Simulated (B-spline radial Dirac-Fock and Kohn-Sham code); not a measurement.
Oganesson (Z = 118). Method: a Dirac–Hartree–Slater potential of the neutral atom, no hole, surface-current nucleus (computed with a radial B-spline solver).

Before looking at the plot, say what to expect. Its caption: Total internal conversion coefficients against transition energy, at the marked points and joined by straight lines (also across edges). The total sums all shells and leaves out internal pair formation.

E1 goes from 15.1 at 11.4 keV to 0.00324 at 2170 keV; E2 goes from 958000 at 11.4 keV to 0.0136 at 2170 keV; E3 goes from 4.50 × 10⁸ at 11.4 keV to 0.0308 at 2170 keV; E4 goes from 3.37 × 10¹¹ at 11.4 keV to 0.0541 at 2170 keV.

Here it is:

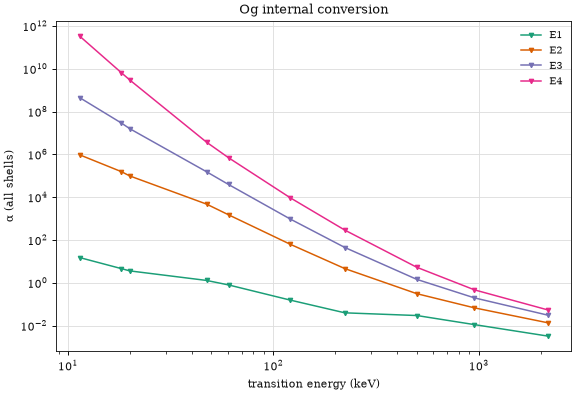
